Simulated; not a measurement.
# Al4Co3Ni: properties of a relaxed candidate

This session takes a relaxed cell of Al4Co3Ni and sets out to compute bands, density of states and charges, tighten the relaxation and compute its phonons.

Program: an electronic-structure code. Level of theory: DFT PBE, scalar-relativistic, plane waves, PAW. These are calculated values, not measurements.

1 further run of the same task is left out (set aside as unsound or not needed).

### 1 The starting structure

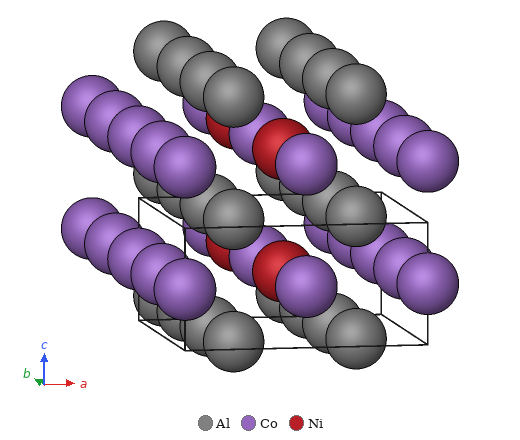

Start, viewed slightly off an axis; aluminium grey, cobalt purple, nickel red. 1×2×2 cells are drawn. Atoms on the faces are drawn again on the opposite ones.

As a file:

```cif
data_structure
_symmetry_space_group_name_H-M 'P 1'
_symmetry_Int_Tables_number 1
_cell_length_a 5.7335
_cell_length_b 5.7335
_cell_length_c 2.8600
_cell_angle_alpha 90.000
_cell_angle_beta 90.000
_cell_angle_gamma 90.000
_cell_volume 94.02
loop_
_atom_site_label
_atom_site_type_symbol
_atom_site_fract_x
_atom_site_fract_y
_atom_site_fract_z
_atom_site_occupancy
Al1 Al 0.24781 0.75219 0.00000 1
Al2 Al 0.24781 0.24781 0.00000 1
Al3 Al 0.75219 0.75219 0.00000 1
Al4 Al 0.75219 0.24781 0.00000 1
Co1 Co 0.00000 0.00000 0.50000 1
Ni1 Ni 0.50000 0.50000 0.50000 1
Co2 Co 0.50000 0.00000 0.50000 1
Co3 Co 0.00000 0.50000 0.50000 1
```

It is the end of an earlier relaxation with the same method, from a generated guess; it needn't be the stable form of this composition. At a tolerance of 0.05 Å it has space group P4/mmm (No. 123); it has 11.75 Å³/atom, an uncorrected energy of -0.60 eV/atom over the elements.

### 2 Bands, states and charges

Contents of input.yaml:

```yaml
crystal:
  lattice:
    - [5.7335081, 0.0, 0.0]
    - [0.0, 5.7335081, 0.0]
    - [0.0, 0.0, 2.859983]
  atoms:
    - { symbol: Al, position: [0.247807, 0.752193, 0.0] }
    - { symbol: Al, position: [0.247807, 0.247807, 0.0] }
    - { symbol: Al, position: [0.752193, 0.752193, 0.0] }
    - { symbol: Al, position: [0.752193, 0.247807, 0.0] }
    - { symbol: Co, position: [0.0, 0.0, 0.5] }
    - { symbol: Ni, position: [0.5, 0.5, 0.5] }
    - { symbol: Co, position: [0.5, 0.0, 0.5], spin: 0.31 }
    - { symbol: Co, position: [0.0, 0.5, 0.5], spin: 0.31 }
basis:
  ecutwfc: 420
kpoints:
  mp_grid: { grid: [8, 8, 14] }
  band_path:
    path:
      - [[0.0, 0.0, 0.0], [0.0, 0.5, 0.0], [0.5, 0.5, 0.0], [0.0, 0.0, 0.0], [0.0, 0.0, 0.5], [0.0, 0.5, 0.5], [0.5, 0.5, 0.5], [0.0, 0.0, 0.5]]
      - [[0.0, 0.5, 0.0], [0.0, 0.5, 0.5]]
      - [[0.5, 0.5, 0.0], [0.5, 0.5, 0.5]]
    npoints: 14
hamiltonian:
  xc: pbe
scf:
  occupations: { method: gaussian, width: 0.1 }
  n_extra_bands: 20
output:
  forces: true
  stress: true
  eigenvalues: true
  populations: true
  dos: { projected: true, de: 0.02, nscf_kmesh: { grid: [10, 10, 17] } }
  bader: true
magnetization:
  spin_polarized: true
checkpoint:
  read: start.run
  write: ck
  compress: false
  write_wavefunctions: false
  write_every: 100000
```

Launch:

```console
dft run input.yaml --threads 4 --pin off --max-ram 8192MiB --backend cpu --events-out ev --progress --plain --runs-dir out
```

Standard output:

```text
Warning: checkpoint.read: spin seed differs: saved 1d7b65e67500…, current 67759f2e9273…; the loaded state replaces the seed-built initial guess (but the starting_ns of a DFT+U solve that opens without the state's occupation matrices), so the run may converge into the producing seed's basin, or, where the symmetry group that follows from this deck's starting moments and starting_ns does not hold the saved magnetisation, lose that magnetisation at its first build. Where atoms have moved since the state was saved, this difference can also decide whether moments are moved with them. A self-consistent run of this deck without the state starts from its starting moments and, under a DFT+U term, its starting_ns
Warning: RAYON_NUM_THREADS=4 ignored (pool sized by the plan → 4); use --threads N
scf.n_extra_bands = 20 over 41 filled bands (N_el = 81.0): the run solves 61 bands
Engine: dft, aarch64-unknown-linux-gnu
Pseudopotentials: kind: paw
Pseudopotential: Al, paw, valence charge 3, recommended cutoff 420 eV (normal), Al.paw
Pseudopotential: Co, paw, valence charge 17, recommended cutoff 420 eV (normal), Co.paw
Pseudopotential: Ni, paw, valence charge 18, recommended cutoff 420 eV (normal), Ni.paw
Functional definition: PBE
  parameter kappa = 0.804
  parameter beta = 0.06672455060314922
  exchange = pbe_x(kappa = kappa, mu = beta*pi^2/3)
  correlation = pbe_c(beta = beta)
Crystal: 8 atoms, lattice volume = 94.017 Å³
Basis set: ecut = 420 eV, 1861 PW (Γ), exchange–correlation on 80×80×40 points (8 copies of the dense FFT grid, shifted against one another)
Bands: 61, of which v1, the nominal top of the filled ones, is band 41 counted from 1 (40 counted from 0)
Symmetry: 16 space group operations
Space group: P4/mmm (ITA 123), of the structure as read, at distance tolerance 4.5e-5 Å
Magnetic group: BNS 123.339 (UNI 999), of the structure as read, at distance tolerance 4.5e-5 Å
k-points: 120 of 896
Non-local potential: Al, projectors of the file, l = 0: 2, l = 1: 2, l = 2: 1
Non-local potential: Co, projectors of the file, l = 0: 3, l = 1: 2, l = 2: 3, l = 3: 1
Non-local potential: Ni, projectors of the file, l = 0: 3, l = 1: 2, l = 2: 3, l = 3: 1
PAW form: soft (Blöchl's): semilocal exchange-correlation on the pseudo side does not see the compensation charge
PAW one-centre angular grid: Al, 110 points (default); XC on 64 Gauss nodes
PAW one-centre angular grid: Co, 590 points (default); XC on 64 Gauss nodes
PAW one-centre angular grid: Ni, 590 points (default); XC on 64 Gauss nodes
Initial density: read from a saved state, or passed on in memory by an earlier SCF of this step, an earlier step, the calling program or the single point that the run made first
Stability of the state it starts from, as read at its close in the collinear treatment: not read negative (Ritz values of 1 − χ₀K, real part plus size of imaginary part, from 0.16 to 4.2, by its mixing steps under the symmetry group of the SCF that read it); its run was given moments
Starting moments: Σ|m| = 0.62 μB on 2 of 8 sites; this step starts from the density that it was given
Initial wavefunctions: pseudopotential atomic-orbital guess
Functional: x = pbe(κ = 0.804, μ = 0.2195149727645171), c = pbe(β = 0.06672455060314922)
iter 1 solved again at ethr=7.86e-7 eV; its pass at ethr=3.10e-3 eV (dr2=6.36e-4 eV) is discarded
SCF iter   1: F=—  HF=-23372.969606 eV  |F-HF|=—  |Δ(HF+E_count)|=         —  Δρ=2.16e-6 (↑2.10e-6 ↓2.16e-6)  dr2=3.01e-9  dr2_m=4.42e-12  M=0.651 μB ∫|m|=0.853 μB  β_m=0.30  ethr=7.86e-7  ⟨swp⟩=5.2  Hψ=96192  notcnv=0  defer=15
eigensolver tolerance schedule: the retry pair's looser diagonalisation over-reported the residual by 211152.48 of it (diagonalisation noise at an unbounded share of the residual, at the tolerance the schedule requests for it); recorded, not acted on — ethr = c·dr2/N_el stays at c = 1.0e-1
preconditioner: auto → Kerker (q_TF=auto, 2.661 Å⁻¹)  [metal: Δε(μ)=0.002 eV  Ē_g=9.641 eV  σ=0.100 eV  W_gap=0.01  n_scr=30 (ndim 8)  ℏωp=26.8 eV  f_vac=0.000  D(μ)=5.01/eV (n_scr^D=50)]
spin=Collinear: Kerker preconditioning applied to the charge; magnetization (m = ρ↑ − ρ↓) channel mixes plain (no charge-response kernel on spin).
SCF iter   2: F=—  HF=-23372.969611 eV  |F-HF|=—  |Δ(HF+E_count)|=   4.93e-6  Δρ=1.55e-6 (↑1.55e-6 ↓1.39e-6)  dr2=3.65e-9  dr2_m=1.01e-11  M=0.651 μB ∫|m|=0.853 μB  β_m=0.30  ethr=3.72e-12  ⟨swp⟩=10.8  Hψ=72638  notcnv=0
SCF iter   3: F=-23372.969611 eV  HF=-23372.969611 eV  |F-HF|=2.44e-10  |Δ(HF+E_count)|=  3.13e-10  Δρ=5.68e-7 (↑5.41e-7 ↓5.68e-7)  dr2=3.31e-10  dr2_m=7.06e-13  M=0.651 μB ∫|m|=0.853 μB  ethr=3.72e-12  ⟨swp⟩=1.0  Hψ=30725  notcnv=0
SCF 1 converged in 3 iterations: F = -23372.969611 eV  dr2 = 3.31e-10
NSCF: frozen V_eff on 129 k-points
NSCF: frozen V_eff on 189 k-points
SCF converged after 3 iterations
Magnetization: 0.6509 μB (40.8254 up, 40.1746 down)
Absolute magnetization: 0.8525 μB (∫|ρ↑−ρ↓|, with the PAW one-centre terms)
Spin contamination: 0.0293 ħ² per cell (⟨S²⟩ above its minimum at these occupations)
Per-site moments (μB) at R_I (Å): [(-0.006282649510729849, 1.0173157033155498), (-0.006282649510729863, 1.0173157033155498), (-0.006282649510729874, 1.0173157033155498), (-0.006282649510729854, 1.0173157033155498), (0.09399815937322077, 1.0173157033155498), (0.07363899107075857, 1.0293029780751726), (0.2851721115280648, 1.0233268932474195), (0.2851721115280658, 1.0233268932474195)]
Free energy (F): -23372.969611 eV
Harris-Foulkes:  -23372.969611 eV  (|F-HF|=2.44e-10)
Internal energy: -23372.944572 eV  (E = F + TS)
E sigma→0 (E₀):  -23372.957092 eV
Entropy (-TS):   -0.025039 eV (-3.130 meV/atom)
Fermi energy:    14.237808 eV
--- Per-component energies (eV) ---
  E_band       = -1196.665947
  E_kinetic    = 1759.678965
  E_local      = -15501.620483  (includes V_loc(G=0)·N_el)
  E_nonlocal   = 2047.330369
  E_hartree    = 6687.448880
  E_xc         = -728.077864
  E_vxc        = -850.483474  (∫ρ·V_xc dr)
  E_paw        = -8055.898090  (= ΣΔE_a)
  E_vpaw       = -2026.471386  (= ΣTr[D̂ρ^β])
  E_aug_tail   = 0.000605  (compensation charges beyond the density's cutoff)
  E_ewald      = -9581.806953
  E_smearing   = -0.025039  (= −TS)
  E_closure    = -0.000000  (closes the sum)
  Σ components = -23372.969611   (vs F -23372.969611, Δ=0.00e0)
--- Forces (eV/Å), atoms counted from 1 ---
  atom   1  Al     0.00168121    -0.00168121     0.00000000
  atom   2  Al     0.00168121     0.00168121    -0.00000000
  atom   3  Al    -0.00168121    -0.00168121     0.00000000
  atom   4  Al    -0.00168121     0.00168121    -0.00000000
  atom   5  Co     0.00000000     0.00000000     0.00000000
  atom   6  Ni     0.00000000    -0.00000000    -0.00000000
  atom   7  Co     0.00000000    -0.00000000    -0.00000000
  atom   8  Co     0.00000000     0.00000000     0.00000000
  max |Σ_I F_I| component: 6.51e-19 eV/Å
--- Stress (GPa, compression-positive) ---
       -0.006513      -0.000000       0.000000
       -0.000000      -0.006513       0.000000
        0.000000       0.000000      -0.002699
  P = ⅓ Tr σ = -0.0052 GPa (-0.052 kbar)
--- Band table (eV; the first three rows and the last of 240) ---
  k-point 0 ↑: bands = ["-89.2342", "-80.5985", "-80.5984", "-80.5303", "-49.6477", "-49.6477", "-49.6259", "-43.9262", "-43.9262", "-43.9245", "-43.9245", "-43.8656", "-43.8656", "-43.8549", "-43.8549", "-43.7889", "3.1733", "7.4181", "7.4181", "7.4935", "7.6388", "8.9640", "10.9437", "11.0945", "11.1287", "11.4957", "11.4957", "11.6770", "11.6797", "12.1385", "12.1531", "12.1531", "12.5076", "12.6252", "12.6252", "13.1701", "13.1701", "13.2340", "13.4313", "13.4313", "13.5602", "14.0972", "14.1505", "16.2968", "17.3897", "20.0012", "20.0012", "20.0860", "22.5476", "22.5476", "22.7164", "22.7297", "24.5375", "24.5440", "24.5440", "24.7132", "25.4878", "25.6347", "25.6347", "25.6522", "26.8178"]
  k-point 1 ↑: bands = ["-89.2341", "-80.5983", "-80.5982", "-80.5301", "-49.6476", "-49.6476", "-49.6271", "-43.9265", "-43.9264", "-43.9260", "-43.9260", "-43.8654", "-43.8654", "-43.8548", "-43.8548", "-43.7909", "3.2692", "7.4751", "7.4751", "7.5890", "7.7340", "9.0170", "10.9973", "11.1189", "11.1651", "11.3315", "11.3315", "11.7008", "11.7027", "12.1475", "12.1897", "12.1897", "12.5177", "12.7625", "12.7625", "13.1530", "13.1530", "13.2398", "13.3860", "13.3860", "13.5626", "14.0961", "14.1469", "16.3044", "17.4025", "19.1342", "20.1331", "20.1331", "22.1457", "22.1457", "22.7094", "23.5912", "23.7012", "23.8963", "24.6977", "24.6977", "25.5213", "25.6305", "25.6305", "25.6838", "26.0068"]
  k-point 2 ↑: bands = ["-89.2339", "-80.5979", "-80.5978", "-80.5297", "-49.6473", "-49.6473", "-49.6305", "-43.9320", "-43.9319", "-43.9254", "-43.9254", "-43.8649", "-43.8649", "-43.8543", "-43.8543", "-43.7964", "3.5554", "7.6418", "7.6418", "7.8723", "8.0159", "9.1700", "11.0149", "11.0409", "11.0409", "11.1883", "11.3753", "11.7659", "11.7751", "12.1518", "12.1518", "12.1731", "12.5463", "12.8875", "12.8875", "13.2437", "13.2437", "13.2560", "13.3714", "13.3714", "13.5695", "14.0914", "14.1333", "16.3257", "17.4421", "17.5686", "20.5127", "20.5127", "21.1823", "21.1823", "22.0466", "22.2537", "22.6984", "24.5274", "24.8551", "25.1459", "25.1459", "25.6331", "25.6767", "25.6767", "25.7792"]
  k-point 119 ↓: bands = ["-89.1429", "-80.4089", "-80.2540", "-80.2540", "-49.5727", "-49.5534", "-49.5534", "-43.7823", "-43.7076", "-43.7076", "-43.5920", "-43.5920", "-43.5907", "-43.5905", "-43.5603", "-43.5601", "8.6851", "8.6851", "8.6863", "8.6968", "9.5422", "9.6207", "9.6881", "9.6881", "11.1331", "11.1331", "11.4100", "11.4710", "12.0075", "12.1721", "12.5823", "12.6234", "12.7333", "12.7333", "12.8437", "12.8437", "13.3361", "13.3361", "13.6042", "13.6163", "13.7849", "14.4725", "14.7452", "14.7452", "19.8435", "19.8435", "20.0154", "20.0720", "20.0720", "20.1132", "20.1759", "20.2419", "20.6631", "20.6976", "20.6976", "20.7904", "21.2627", "21.3387", "21.6173", "21.6173", "26.9197"]
--- Löwdin populations: 8 sites ---
  site symbol       q [e]    m [muB]
     0     Al      3.2268    -0.0102
     1     Al      3.2268    -0.0102
     2     Al      3.2268    -0.0102
     3     Al      3.2268    -0.0102
     4     Co     16.6190     0.0912
     5     Ni     17.5126     0.0654
     6     Co     16.6195     0.2815
     7     Co     16.6195     0.2815
  spilling = 0.008915 (of n_electrons = 81.000000)
--- Bader charges: 8 sites ---
  site symbol  charge [e]  shift [e]    m [muB]
     0     Al      1.7883     0.0002    -0.0063
     1     Al      1.7882     0.0002    -0.0063
     2     Al      1.7882     0.0002    -0.0063
     3     Al      1.7882     0.0002    -0.0063
     4     Co     -1.8969     0.0001     0.0741
     5     Ni     -1.6004     0.0004     0.0710
     6     Co     -1.8278     0.0001     0.2656
     7     Co     -1.8279     0.0001     0.2656
  estimated error of the sums over rays = 6.2e-4 e
```

It took 92 s on 4 threads of Arm Neoverse V1, shared host; peak memory 1.2 GiB.

start.run is the saved state of the run that this one goes on from.

Per atom:

| atom | moment in the atom's sphere (μB) | Löwdin electrons | Bader charge (e) | Bader volume (Å³) |
| --- | --- | --- | --- | --- |
| Al1 | -0.01 | 3.23 | +1.79 | 6.0 |
| Al2 | -0.01 | 3.23 | +1.79 | 6.0 |
| Al3 | -0.01 | 3.23 | +1.79 | 6.0 |
| Al4 | -0.01 | 3.23 | +1.79 | 6.0 |
| Co5 | 0.09 | 16.62 | -1.90 | 17.7 |
| Ni6 | 0.07 | 17.51 | -1.60 | 17.0 |
| Co7 | 0.29 | 16.62 | -1.83 | 17.7 |
| Co8 | 0.29 | 16.62 | -1.83 | 17.7 |

The Löwdin counts miss 0.72 of the 81 electrons, which the atomic orbitals do not span, so they are no charges.

bands.tsv at the labelled points (eV, zero at the Fermi level; the bands nearest the Fermi level):

| point | band 40 up | band 39 dn | band 40 dn | band 41 up | band 42 up | band 41 dn | band 42 dn | band 43 up |
| --- | --- | --- | --- | --- | --- | --- | --- | --- |
| Γ | -0.81 | -0.69 | -0.69 | -0.68 | -0.14 | -0.38 | 0.18 | -0.09 |
| X | -0.82 | -0.90 | -0.70 | -0.41 | -0.04 | -0.13 | 0.29 | 1.15 |
| M | -1.19 | -1.05 | -1.00 | 1.17 | 1.49 | 1.22 | 1.68 | 1.49 |
| Γ | -0.81 | -0.69 | -0.69 | -0.68 | -0.14 | -0.38 | 0.18 | -0.09 |
| Z | -0.41 | -0.30 | -0.09 | -0.34 | -0.04 | 0.03 | 0.34 | 2.04 |
| R | -0.05 | -0.02 | 0.03 | -0.02 | 0.01 | 0.13 | 0.14 | 0.09 |
| A | -0.74 | -0.63 | -0.62 | -0.55 | 0.06 | -0.45 | 0.23 | 0.06 |
| Z | -0.41 | -0.30 | -0.09 | -0.34 | -0.04 | 0.03 | 0.34 | 2.04 |
| X | -0.82 | -0.90 | -0.70 | -0.41 | -0.04 | -0.13 | 0.29 | 1.15 |
| R | -0.05 | -0.02 | 0.03 | -0.02 | 0.01 | 0.13 | 0.14 | 0.09 |
| M | -1.19 | -1.05 | -1.00 | 1.17 | 1.49 | 1.22 | 1.68 | 1.49 |
| A | -0.74 | -0.63 | -0.62 | -0.55 | 0.06 | -0.45 | 0.23 | 0.06 |

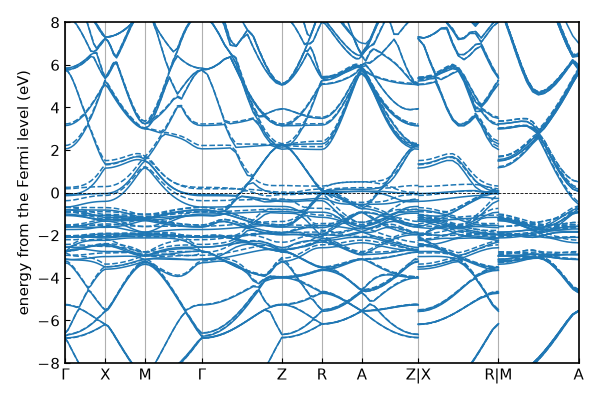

Bands along the path. Spin down is dashed. Deeper bands lie below the window drawn.

States per cell in windows of 1 eV, from dos.tsv and pdos.tsv (zero at the Fermi level):

| from | to | total | Al 3s | Al 3p | Co 3d | Ni 3d |
| --- | --- | --- | --- | --- | --- | --- |
| -8 | -7 | 1.47 | 0.51 | 0.63 | 0.06 | 0.02 |
| -7 | -6 | 1.97 | 0.72 | 0.79 | 0.19 | 0.07 |
| -6 | -5 | 2.50 | 0.69 | 0.89 | 0.52 | 0.22 |
| -5 | -4 | 2.77 | 0.38 | 1.09 | 0.70 | 0.34 |
| -4 | -3 | 6.89 | 0.26 | 2.00 | 2.61 | 1.71 |
| -3 | -2 | 9.89 | 0.03 | 1.52 | 4.93 | 3.10 |
| -2 | -1 | 16.45 | 0.05 | 0.83 | 12.13 | 2.96 |
| -1 | 0 | 4.60 | 0.02 | 0.50 | 3.28 | 0.57 |
| 0 | 1 | 4.31 | 0.14 | 1.00 | 2.51 | 0.35 |
| 1 | 2 | 1.84 | 0.13 | 0.75 | 0.62 | 0.11 |
| 2 | 3 | 1.95 | 0.21 | 0.46 | 0.38 | 0.08 |
| 3 | 4 | 3.60 | 0.93 | 0.89 | 0.63 | 0.14 |
| 4 | 5 | 3.20 | 0.87 | 1.07 | 0.38 | 0.09 |
| 5 | 6 | 3.26 | 0.64 | 1.43 | 0.28 | 0.07 |

A further 34 or so states lie below the table's range.

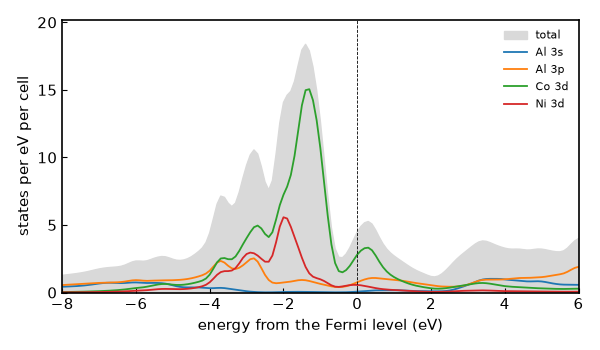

Total and projected density of states, smoothed over about 0.40 eV.

(Part 1 of 3 ends here.)
